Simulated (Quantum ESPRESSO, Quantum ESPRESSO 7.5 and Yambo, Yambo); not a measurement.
# SnSeS (1T monolayer (Janus)): one start, several treatments of the self-energy

How much does the gap of SnSeS (1T monolayer (Janus)) depend on the approximation to the self-energy?

Calculated with Quantum ESPRESSO 7.5 and Yambo 5.3.0; PBE and many-body steps on it, plane waves.

### 1. The structure

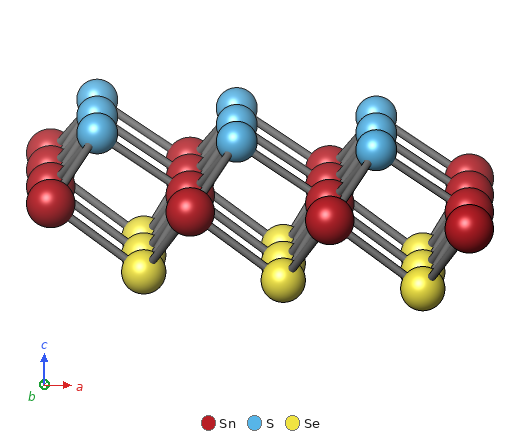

The cell as given, nearly edge on (tin red, sulfur blue, selenium yellow). 3×3×1 cells are drawn. Some periodic images of atoms are drawn too.

The cell holds 3 atoms: 1 Sn, 1 S and 1 Se. Cell: a = 3.789 Å, b = 3.789 Å, c = 15.000 Å, α = 90.0°, β = 90.0°, γ = 120.0°. Vacuum lies along c.

The structure was relaxed with PBE. The runs that relaxed it are not among those shown.

### 2. Empty states on the mesh, 6×6×1 mesh, 266 bands

This step: Quantum ESPRESSO 7.5; DFT, PBE, plane waves, norm-conserving pseudopotentials.

The sums over transitions need many empty states on a uniform mesh; this step solves for them.

pw.in

```
&control
  calculation = 'nscf'
  prefix = 'x'
  outdir = 'o'
  pseudo_dir = 'pseudo'
/
&system
  ibrav = 0
  nat = 3
  ntyp = 3
  ecutwfc = 78.0
  nbnd = 266
  force_symmorphic = .true.
/
&electrons
  conv_thr = 1e-9
  electron_maxstep = 80
  diago_full_acc = .true.
  diago_thr_init = 5e-6
/
ATOMIC_SPECIES
  Sn 118.71 Sn.upf
  S 32.06 S.upf
  Se 78.971 Se.upf
CELL_PARAMETERS angstrom
  3.7894679122 -0.0000000001 0.0000000000
  -1.8947339561 3.2817754788 0.0000000000
  0.0000000000 0.0000000000 15.0000000000
ATOMIC_POSITIONS crystal
  Sn 0.0000000000 0.0000000000 0.5034423739
  S 0.3333333333 0.6666666667 0.6008067971
  Se 0.6666666667 0.3333333333 0.3957508290
K_POINTS automatic
  6 6 1 0 0 0
```

Run with:

```
OMP_NUM_THREADS=1 mpirun -n 4 pw.x -nk 4 -in pw.in > pw.out
```

The program printed:

```text
Program PWSCF v.7.5 starts

     This program is part of the open-source Quantum ESPRESSO suite
     for quantum simulation of materials; please cite
         "P. Giannozzi et al., J. Phys.:Condens. Matter 21 395502 (2009);
         "P. Giannozzi et al., J. Phys.:Condens. Matter 29 465901 (2017);
         "P. Giannozzi et al., J. Chem. Phys. 152 154105 (2020);
     in publications or presentations arising from this work. More details at

     Atomic positions and unit cell read from directory:
     o/x.save/

     Message from routine setup:
[...]
k = 0.0000 0.3849 0.0000 ( 14642 PWs)   bands (ev):

[...]
26.3590  26.4147  26.7123  26.9117  27.0633  27.3695  27.5157  27.8408
     [... 22 further rows ...]
    67.4771  67.6476  67.7307  68.0597  68.1475  68.3082  68.5916  68.7189
    69.1611  69.4260

          k =-0.0000-0.5774 0.0000 ( 14660 PWs)   bands (ev):

     [... further k-points ...]

     highest occupied, lowest unoccupied level (ev):    -0.8328    0.1230

     XML data file, pseudopotentials, collected wavefunctions

=------------------------------------------------------------------------------=
   JOB DONE.
=------------------------------------------------------------------------------=
```

Elapsed: 100 s, on 4 MPI ranks of Arm Neoverse V1, shared host; peak memory 1.6 GiB.

Numbers from this step:

* gap: 0.9559 eV
* k of the valence top: 0, 0, 0
* k of the conduction bottom: 0, -0.5, 0
* least direct gap: 1.354 eV
* k points computed: 7
* lowest point of the top converged band, above the valence top: 67.7717 eV

On this mesh the gap is 0.956 eV.

The density comes from a self-consistent run that is not shown.

### 3. Conversion and set-up

This step: Yambo 5.3.0; conversion and set-up on PBE, plane waves, norm-conserving pseudopotentials.

The states are converted to the many-body program's format and the q mesh is built.

Run with:

```
(cd o/x.save; p2y > p2y.log; mv SAVE ../..); yambo > setup.log
```

The program printed:

```text
 Yambo, version 5.3.0

 [02] CORE Variables Setup
 =========================

  [02.01] Unit cells
  ==================

  Cell kind             :  HCP
  Atoms in the cell     :  Sn  S  Se
  number of Sn atoms    :  1
  number of S  atoms    :  1
  number of Se atoms    :  1

  List of atomic masses
  Mass of Sn    :  118.7100
  Mass of S     :  32.06000
  Mass of Se    :  78.97100

  List of atomic coordinates    : [cc]
  Sn1       :   0.00000   0.00000  14.27052  order 1
  S1       : -0.35805E-09   4.1344       17.030      order 2
[...]
BZ  Q-points                                      :   36

 K/Q-points units:
 rlu = crystal or reduced units; cc = cartesian coordinates; iku = interal k-units

 Q [1]          [rlu]:  0.000000  0.000000  0.000000
 Q [2]          [rlu]:  0.47490E-17  0.16667       0.0000
 Q [3]          [rlu]:  0.94980E-17  0.33333       0.0000
 Q [4]          [rlu]: -0.14247E-16 -0.50000       0.0000
 Q [5]          [rlu]:  0.166667  0.166667  0.000000
 Q [6]          [rlu]:  0.166667  0.333333  0.000000
 Q [7]          [rlu]:  0.333333  0.333333  0.000000

  [03.01] X indexes
  =================

   [03.01.01] Sigma indexes
   ========================

 [06] Game Over & Game summary
```

### 4. G0W0, Godby-Needs plasmon pole

G0W0 replaces the xc potential by the self-energy, built once from these orbitals. Only a window of levels is corrected, while the sums run over the empty bands that the input names.

This step: G0W0 on PBE, plane waves, norm-conserving pseudopotentials.

gw2.in

```
HF_and_locXC
gw0
dyson
ppa
em1d
rim_cut
rim_w
RandQpts= 3000000
RandGvec= 100 RL
CUTGeo= "slab z"
RandGvecW= 9 RL
EXXRLvcs= 78 Ry
VXCRLvcs= 312 Ry
Chimod= "HARTREE"
% BndsRnXp
 1 | 133 |
%
NGsBlkXp= 9.5 Ry
% LongDrXp
 1 | 1 | 0 |
%
% GbndRnge
 1 | 133 |
%
DysSolver= "n"
ExtendOut
PPAPntXp= 27.21138 eV
% QPkrange
 1 | 1 | 17 | 20 |
 4 | 4 | 17 | 20 |
%
```

Run with:

```
OMP_NUM_THREADS=1 mpirun -n 4 yambo -F gw2.in -J gw2 -C gw2 > gw2.log
```

The program printed:

```text
 Yambo, version 5.3.0

 [02] CORE Variables Setup
 =========================

  [... cell, symmetries and grids as in the set-up ...]

  [02.05] Energies & Occupations
  ==============================

  [X] === General ===
  [X] Electronic Temperature                        :  0.000000  0.000000 [eV K]
  [X] Bosonic    Temperature                        :  0.000000  0.000000 [eV K]
  [X] Finite Temperature mode                       : no
  [X] El. density                                   :  0.19299E+24 [cm-3]
  [X] Fermi Level                                   : -0.832841 [eV]

  [X] === Gaps and Widths ===
  [X] Conduction Band Min                           :  0.955861 [eV]
  [X] Valence Band Max                              :  0.000000 [eV]
  [X] Filled Bands                                  :  18
  [X] Empty Bands                                   :   19  266
  [X] Direct Gap                                    :  1.353899 [eV]
  [X] Direct Gap localized at k                     :   4
  [X] Indirect Gap                                  :  0.955861 [eV]
  [X] Indirect Gap between kpts                     :   1   4
  [X] Last valence band width                       :  0.768594 [eV]
  [X] 1st conduction band width                     :  1.298304 [eV]

 [03] Transferred momenta grid and indexing
 ==========================================

 IBZ Q-points                                      :   7
 BZ  Q-points                                      :   36

 K/Q-points units:
 rlu = crystal or reduced units; cc = cartesian coordinates; iku = interal k-units

 Q [1]          [rlu]:  0.000000  0.000000  0.000000
 Q [2]          [rlu]:  0.47490E-17  0.16667       0.0000
 Q [3]          [rlu]:  0.94980E-17  0.33333       0.0000
 Q [4]          [rlu]: -0.14247E-16 -0.50000       0.0000
 Q [5]          [rlu]:  0.166667  0.166667  0.000000
 Q [6]          [rlu]:  0.166667  0.333333  0.000000
 Q [7]          [rlu]:  0.333333  0.333333  0.000000

 [04] Coloumb potential Random Integration (RIM)
 ===============================================

 Performing RIM of v_slab

  [04.01] RIM initialization
  ==========================

  * Diagonal components only detected *

  8 x (sBL volume)        :  0.043788 [a.u.]
  sBZ random points       :  3000000
  Points outside the sBZ  :  24001124
  RL volume               :  0.197045 [a.u.]
  Integrated volume       :  0.197035 [a.u.]

  [04.02] RIM integrals
  =====================

  Gamma point sphere radius             :  0.039648 [a.u.]
  Points outside the sphere             :  2398760
  [Int_sBZ(q=0) 1/q^2]*(Vol_sBZ)^(-1/3) =:  7.501584
                                 should be <:  7.795600

  Summary of Coulomb integrals for non-metallic bands |Q|[au] RIM/Bare

  Q [1] 0.100000E-4 0.962284 * Q [2] 0.168858 1.002943
  Q [5] 0.292470 1.025942 * Q [3] 0.337715 1.024230
  Q [6] 0.446755 1.017703 * Q [4] 0.506573 1.014875
  Q [7] 0.584940 1.011225
  Non-periodic chartesian directions : none
  Optical renormalization            :  28.34589 [au]
  Polarizability dimension           : length

 [05] Coloumb potential CutOffslab
 =================================

 Cut directionsZ
 Slab Cutoff:Z
 Symmetry test passed : yes

 [06] Dipoles
 ============

  [06.01] Setup: observables and procedures
  =========================================

  [WARNING] [x,Vnl] slows the Dipoles computation. To neglect it rename the ns.kb_pp file

 [07] Dynamic Dielectric Matrix (PPA)
 ====================================

 [WR./gw2//ndb.pp]---------------------------------------------------------------
  Brillouin Zone Q/K grids (IBZ/BZ)                :    7   36    7   36
  RL vectors                                       :  17509 [WF]
  Coulomb cutoff potential                         : slab z
  Electronic Temperature                           :  0.000000 [K]
  Bosonic    Temperature                           :  0.000000 [K]
  PPA    diel. fun.  energies                      : Perdew, Burke & Ernzerhof(X)+Perdew, Burke & Ernzerhof(C)
[...]
X poles                                          :  100.0000 [o/o]
  RL vectors in the sum                            :  17509
  [r,Vnl] included                                 : yes
  Field direction                                  :  0.707107E-5  0.707107E-5   0.00000
  BZ energy Double Grid                            : no
  BZ energy DbGd points                            : 0
  BZ Q point size factor                           : -1.000000
  X Optical Averaged directions                    : none

 [08] Local Exchange-Correlation + Non-Local Fock
 ================================================

 [VXC] Plane waves :  116949
 [EXS] Plane waves :  14509

 QP @ state[ 1 ] K range:  1  1
 QP @ state[ 1 ] b range:  17  20
 QP @ state[ 2 ] K range:   4   4
 QP @ state[ 2 ] b range:  17  20

 [xc] Functional : Perdew, Burke & Ernzerhof(X)+Perdew, Burke & Ernzerhof(C)
 [xc] LIBXC used to calculate xc functional
  PP Number of Atomic Species                      :  3
  NLCC RL compoments                               :  116949
  PP Number of Atomic Species                      :  3
  NLCC RL compoments                               :  116949

 [xc] E_xc :  -22.20046 [Ha]
      E_xc :  -44.40091 [Ry]

  Local XC kind (lXC) : Perdew, Burke & Ernzerhof(X)+Perdew, Burke & Ernzerhof(C)
  Non-Local XC kind (nlXC) : Hartree-Fock

  Corrections @ K [1] :  [eV]
 <17|nlXC|17> = -16.88432  0.10486E-17 <17|lXC|17> = -13.82535 -0.29503E-17
 <18|nlXC|18> = -16.88432  0.23737E-18 <18|lXC|18> = -13.82535  0.37763E-15
 <19|nlXC|19> = -9.578030 -0.35762E-17 <19|lXC|19> = -12.33337  0.000000
 <20|nlXC|20> = -7.320643  0.14243E-17 <20|lXC|20> = -10.80428  0.000000

  Corrections @ K [4] :  [eV]
 <17|nlXC|17> = -16.06916 -0.11247E-16 <17|lXC|17> = -12.81633  0.000000
 <18|nlXC|18> = -16.36784  0.23617E-17 <18|lXC|18> = -13.42518 -0.14161E-15
 <19|nlXC|19> = -9.279658  0.28487E-17 <19|lXC|19> = -12.02853  0.94408E-16
 <20|nlXC|20> = -6.854845 -0.16430E-17 <20|lXC|20> = -10.56561  0.12391E-15

 [09] Dyson equation: Newton solver
 ==================================

  [09.01] RIM-W interpolation
  ===========================

  [WARNING] RIM-W works only for 2D semiconductors with slab cutoff
  Found compatible q grid: 2D
  q_min[ 1 ]:  0.16667      0.97091E-11   0.0000     [rlu]
   0.166667  0.083333  0.000000 [iku]
  q_min[ 2 ]:  0.47490E-17  0.16667       0.0000     [rlu]
   0.50786E-11  0.16667       0.0000     [iku]
  G-vectors :   9
  G-vectors loaded:   63
  Number of interpolated frequencies:  2

  Evaluating coefficients q = 0
  Evaluating coefficients q = 0

  [09.02] RIM-W integrals
  =======================

  8 x (sBL volume)        :  0.043788 [a.u.]
  sBZ random points       :  3000000
  Points outside the sBZ  :  24001124
  RL volume               :  0.197045 [a.u.]
  Integrated volume       :  0.197035 [a.u.]

  [09.03] RIM integrals
  =====================

  Comparison between head Wc = W - v averages: < Wc > [au] RIM-W/RIM

   < -Wc [Q = 1] > 0.317186E-1 0.354965E-4 * < -Wc [Q = 2] > 0.005296 0.005124
   < -Wc [Q = 3] > 0.101528E-2 0.996835E-3 * < -Wc [Q = 4] > 0.351472E-3 0.347612E-3
   < -Wc [Q = 5] > 0.001468 0.001438 * < -Wc [Q = 6] > 0.498621E-3 0.493735E-3
   < -Wc [Q = 7] > 0.242613E-3 0.241377E-3

  Comparison between head Wc = W - v averages: < Wc > [au] RIM-W/RIM

   < -Wc [G = 1,G`=0] > 0.317186E-1 0.354965E-4 * < -Wc [G = 2,G`=0] >-0.001832 0.000000
   < -Wc [G = 3,G`=0] >-0.001832 0.000000 * < -Wc [G = 4,G`=0] >-0.957400E-5  0.00000
   < -Wc [G = 5,G`=0] >-0.955669E-5  0.00000 * < -Wc [G = 6,G`=0] > 0.143757E-3  0.00000
   < -Wc [G = 7,G`=0] > 0.143739E-3  0.00000 * < -Wc [G = 8,G`=0] >-0.256321E-4  0.00000
   < -Wc [G = 9,G`=0] >-0.256308E-4  0.00000

 [10] G0W0 (W PPA)
 =================

 [  GW  ] Bands range     :    1  133
 [GW/PPA] G damping       :  0.100000 [eV]

 QP @ state[ 1 ] K range:  1  1
 QP @ state[ 1 ] b range:  17  20
 QP @ state[ 2 ] K range:   4   4
 QP @ state[ 2 ] b range:  17  20

  Sc/G bands                                       :    1  133
  Sc/G damping                                     :  0.100000 ev
  Sc bands terminator                              : no
  Sx RL components                                 :  14509

  QP @ state[ 1 ] K range                          :  1  1
  QP @ state[ 1 ] b range                          :  17  20
  QP @ state[ 2 ] K range                          :   4   4
  QP @ state[ 2 ] b range                          :  17  20
  GF energies kind                                 : Perdew, Burke & Ernzerhof(X)+Perdew, Burke & Ernzerhof(C)
  GF WF`s kind                                     : Perdew, Burke & Ernzerhof(X)+Perdew, Burke & Ernzerhof(C)
  Xs energies kind                                 : Perdew, Burke & Ernzerhof(X)+Perdew, Burke & Ernzerhof(C)
  Xs WF`s kind                                     : Perdew, Burke & Ernzerhof(X)+Perdew, Burke & Ernzerhof(C)

 [14] Game Over & Game summary
```

This step gave:

```yaml
g0w0_gap_on_the_points_computed: 2.477 eV
starting_gap_on_the_mesh: 0.9559 eV
k_of_the_valence_top: 0, 0, 0
k_of_the_conduction_bottom: 0, -0.5, 0
least_direct_g0w0_gap_on_the_computed_points: 2.711 eV
z_at_the_valence_top: 0.7585
z_at_the_conduction_bottom: 0.7702
```

The gap on the mesh goes from 0.96 eV to 2.48 eV, a correction of +1.52 eV.

[end of part 1 of 2]

[Paths, hosts, dates, memory and timing lines, banners, echoed tables and standing remarks are left out of the program output.]

[Logs are printed without paths, hosts, clocks, repeated set-up lines and the standing remarks that a program may print on its own settings, such as how far it seeks lower states.]

[Runs of the session that timed out or met a known fault of the program may be left out.]

[Hosts, paths, dates, database ids (printed as entryN), source tags and the programs' standing remarks are cut or masked in the printed files.]
